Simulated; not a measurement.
**LiYb$_{3}$Pb$_{3}$: single-point calculation (part 2 of 2)**

The same run, continued: LiYb$_{3}$Pb$_{3}$ (slab, 7 atoms in the cell); DFT PBE, scalar-relativistic, plane waves, PAW, no spin polarisation; cutoff 420 eV, 7×6×1 k-mesh, Gaussian smearing of 0.1 eV. It belongs to a series of runs on one base structure; here: Li lifted by +0.30 A from its best place.

Geometry of the input (Å; fractional positions):
```
4.5299  0.0000  0.0000
0.0000  5.0891  0.0000
0.0000  0.0000  24.0891
Yb 0.0000  0.5000  0.3529
Pb 0.5000  0.0000  0.3529
Yb 0.0000  0.0000  0.4607
Pb 0.5000  0.5000  0.4607
Yb 0.0000  0.5000  0.5689
Pb 0.5000  0.0000  0.5684
Li 0.0000  1.0000  0.6585
```

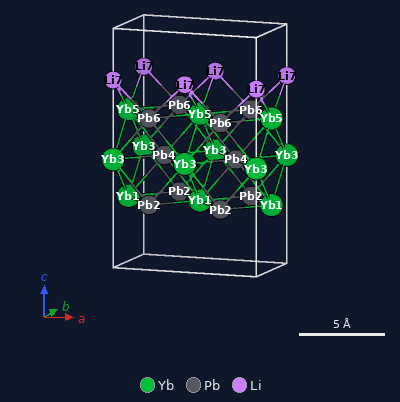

**Figure 1.** The structure as given in the input (ball-and-stick view of the 2 × 1 repeat of the cell, with the vacuum cut short, seen slightly off an axis; atoms are numbered from 1 in the order of the input). An atom can appear more than once, as a periodic image.

## Output, continued
```
--- Per-component energies (eV) ---
  E_band       = -1167.106930
  E_kinetic    = 1949.395010
  E_local      = -120604.182875  (includes V_loc(G=0)·N_el)
  E_nonlocal   = 2674.292056
  E_hartree    = 58255.277129
  E_xc         = -1157.011327
  E_vxc        = -1014.226153  (∫ρ·V_xc dr)
  E_paw        = -53312.212213  (= ΣΔE_a)
  E_vpaw       = -687.297340  (= ΣTr[D̂ρ^β])
  E_aug_tail   = 0.000167  (compensation charges beyond the density's cutoff)
  E_efield     = 0.002255  (sawtooth field / dipole correction)
  E_vefield    = 4.310668  (∫n·V_field dr)
  E_ewald      = 34884.325839
  E_smearing   = -0.032909  (= −TS)
  E_closure    = 0.000000  (closes the sum)
  Σ components = -77310.146871   (vs F -77310.146871, Δ=0.00e0)
--- Forces (eV/Å), atoms counted from 1 ---
  atom   1  Yb    -0.00000000    -0.00000000     0.03919087
  atom   2  Pb    -0.00000000     0.00000000     0.20727823
  atom   3  Yb    -0.00000000    -0.00000000     0.02405177
  atom   4  Pb     0.00000000     0.00000000    -0.23683039
  atom   5  Yb     0.00000000    -0.00000000    -0.21118675
  atom   6  Pb    -0.00000000    -0.00000000     0.48276507
  atom   7  Li     0.00000000     0.00000000    -0.30529597
  max |Σ_I F_I| component: 2.72e-5 eV/Å
--- Band table (eV; the first three rows and the last of 16) ---
  k-point 0: bands = ["-49.5688", "-49.5315", "-49.4294", "-45.9531", "-22.0711", "-22.0224", "-21.9707", "-21.9404", "-21.9230", "-21.8927", "-21.8120", "-21.7913", "-21.7770", "-14.5581", "-14.5497", "-14.5088", "-14.4954", "-14.4677", "-14.2270", "-14.2229", "-14.2192", "-14.2108", "-14.2070", "-14.2050", "-14.1970", "-14.1853", "-14.1810", "-14.1731", "-7.4630", "-6.3381", "-5.3672", "0.2122", "0.7159", "0.7897", "1.4509", "1.4972", "1.6213", "1.6802", "1.7090", "1.7595", "1.7664", "1.7705", "1.7843", "1.7909", "1.7914", "1.8002", "1.8071", "1.8090", "1.8116", "1.8179", "1.8229", "1.8329", "1.8407", "1.8709", "1.9029", "1.9224", "2.1442", "2.2591", "2.3024", "2.6835", "2.8149", "3.2344", "3.5347", "3.7194", "3.7689", "3.9560", "4.0052", "4.6091", "4.7138", "4.8030", "5.0895"]
  k-point 1: bands = ["-49.5688", "-49.5315", "-49.4295", "-45.9531", "-22.0727", "-22.0286", "-21.9635", "-21.9406", "-21.9321", "-21.8927", "-21.8154", "-21.7924", "-21.7701", "-14.5539", "-14.5454", "-14.5058", "-14.4953", "-14.4680", "-14.2246", "-14.2227", "-14.2163", "-14.2081", "-14.2051", "-14.2050", "-14.1968", "-14.1889", "-14.1812", "-14.1732", "-7.3108", "-6.2367", "-5.4318", "-0.4296", "-0.0629", "0.7652", "1.4628", "1.4948", "1.6427", "1.6836", "1.7169", "1.7597", "1.7681", "1.7829", "1.7839", "1.7939", "1.7982", "1.8030", "1.8032", "1.8075", "1.8172", "1.8199", "1.8205", "1.8318", "1.8409", "1.8427", "1.8490", "1.9998", "2.1098", "2.1658", "2.4632", "2.5905", "2.9300", "3.2055", "3.4258", "3.4866", "3.6982", "4.0516", "4.8200", "4.9138", "4.9620", "5.0273", "5.1363"]
  k-point 2: bands = ["-49.5687", "-49.5314", "-49.4295", "-45.9531", "-22.0793", "-22.0296", "-21.9704", "-21.9409", "-21.9350", "-21.8929", "-21.8218", "-21.7946", "-21.7589", "-14.5455", "-14.5365", "-14.4999", "-14.4950", "-14.4688", "-14.2223", "-14.2198", "-14.2108", "-14.2055", "-14.2029", "-14.2023", "-14.1979", "-14.1962", "-14.1811", "-14.1710", "-6.8875", "-6.0106", "-5.7074", "-1.1023", "-1.0280", "0.5204", "0.9929", "1.4966", "1.6934", "1.7156", "1.7466", "1.7675", "1.7722", "1.7820", "1.7846", "1.7891", "1.7964", "1.8007", "1.8063", "1.8115", "1.8127", "1.8148", "1.8153", "1.8307", "1.8370", "1.8395", "1.8485", "1.8519", "2.0160", "2.0954", "2.3943", "2.5898", "2.8415", "3.0369", "3.4813", "3.7038", "4.2545", "4.3137", "4.5586", "5.1772", "5.2617", "5.2646", "5.6610"]
  k-point 15: bands = ["-49.5685", "-49.5311", "-49.4294", "-45.9531", "-22.0798", "-22.0238", "-21.9761", "-21.9601", "-21.9265", "-21.9119", "-21.8210", "-21.8162", "-21.7526", "-14.5434", "-14.5321", "-14.5167", "-14.5017", "-14.4469", "-14.2254", "-14.2229", "-14.2221", "-14.2172", "-14.2111", "-14.2082", "-14.2020", "-14.1962", "-14.1579", "-14.1469", "-6.1646", "-5.8562", "-5.7194", "-0.3118", "-0.2312", "-0.1772", "0.1992", "0.6138", "1.3816", "1.5609", "1.7408", "1.7451", "1.7621", "1.7657", "1.7785", "1.7809", "1.7864", "1.7922", "1.8078", "1.8086", "1.8093", "1.8157", "1.8202", "1.8262", "1.8296", "1.8312", "1.8485", "1.8507", "1.8647", "1.8914", "2.0557", "2.0683", "2.7338", "2.9027", "3.2872", "3.9382", "4.1935", "4.5689", "4.9902", "5.0832", "5.4936", "5.5532", "5.6530"]
```

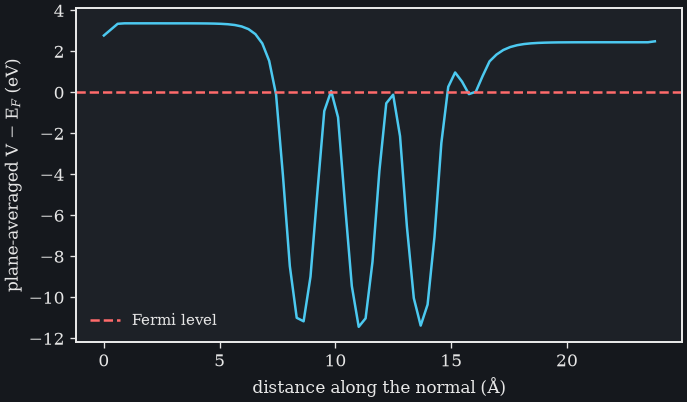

**Figure 2.** Plane average of the electrostatic potential energy of an electron across the cell, from the Fermi level. The vacuum level lies 2.45 eV above the Fermi level on the upper side and 3.37 eV on the lower.

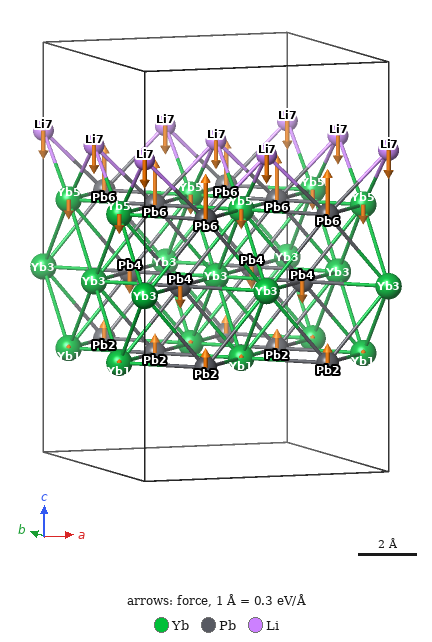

**Figure 3.** Forces on the atoms as orange arrows (ball-and-stick view of the 2 × 2 repeat of the cell, with the vacuum cut short, seen slightly off an axis; atoms are numbered from 1 in the order of the input); the smallest are left out. The largest act on Pb6 (0.48 eV/Å); Li7 (0.31 eV/Å); Pb4 (0.24 eV/Å); Yb5 (0.21 eV/Å), among others. The geometry is not a stationary point of this energy.

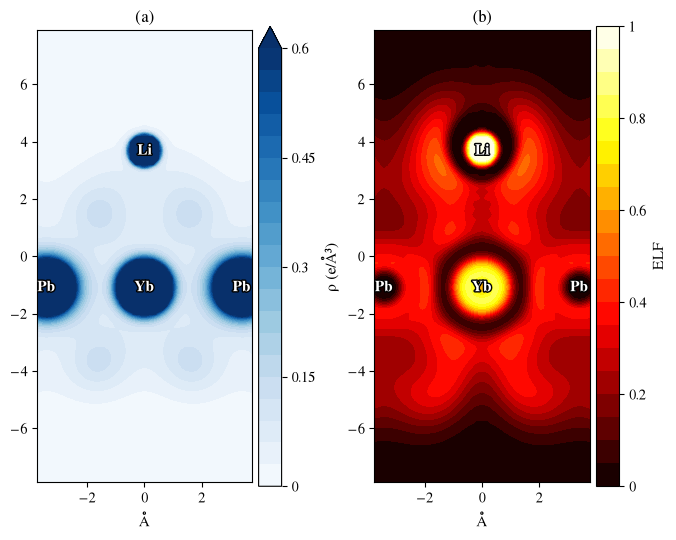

**Figure 4.** (a) valence electron density; (b) electron localisation function on the (11̄0) plane of the calculation cell, a cut from vacuum to vacuum. The section cuts through Yb, Pb and Li sites. Yb–Pb (3.41 Å): ρ at the midpoint is about 0.13 e/Å³; the ELF is about 0.25 at the midpoint and 0.10 at its lowest between the atoms, which marks a largely ionic contact. The density dies away to nearly zero in the vacuum. The strong features right at Yb and Li lie inside the PAW spheres (semicore, d or f shells) and say nothing about bonding. The fields are those of the smooth PAW valence density.

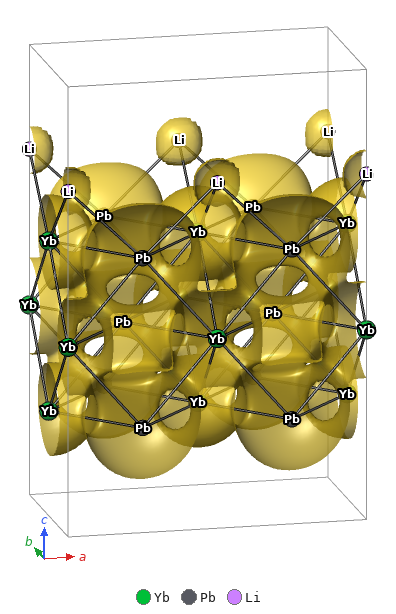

**Figure 5.** Isosurface of the valence charge density (pseudo) at 0.1 e/Å³ (yellow), seen slightly off an axis. Sticks mark near contacts. At this value the density is joined into sheets; it holds about 95 % of the electrons treated as valence (semicore included). It is pinched off along the Li–Pb (3.14 Å), Li–Yb (3.34 Å) and Yb–Yb (3.64 Å) contacts. On the grid the lowest density along these lines, outside the cores, is 0.07 e/Å³ (Li–Pb, 3.14 Å), 0.05 e/Å³ (Li–Yb, 3.34 Å), 0.12 e/Å³ (Yb–Pb, 3.41 Å) and 0.07 e/Å³ (Yb–Yb, 3.64 Å).

## Results in brief

```json
{"quantity": "outcome", "value": "converged"}
{"quantity": "electrons treated", "value": "117"}
{"quantity": "free energy", "value": "−77310.1469 eV"}
{"quantity": "work function, top face", "value": "2.45 eV"}
{"quantity": "work function, bottom face", "value": "3.37 eV"}
{"quantity": "Fermi energy", "value": "2.132 eV"}
{"quantity": "gap on the k-point mesh", "value": "none (metallic)"}
{"quantity": "work function (upper face)", "value": "2.45 eV"}
{"quantity": "largest force (length of the vector)", "value": "0.483 eV/Å"}
{"quantity": "wall time", "value": "34 s (CPU time 2.2 min)"}
{"quantity": "peak memory", "value": "1.4 GiB"}
```

The program warns: the exchange-correlation potential is rough where the density is thin. Spin–orbit coupling is left out, which matters for Pb.

Hardware: 4 threads of Arm Neoverse V1. The host was shared with other jobs. The program was a development build.
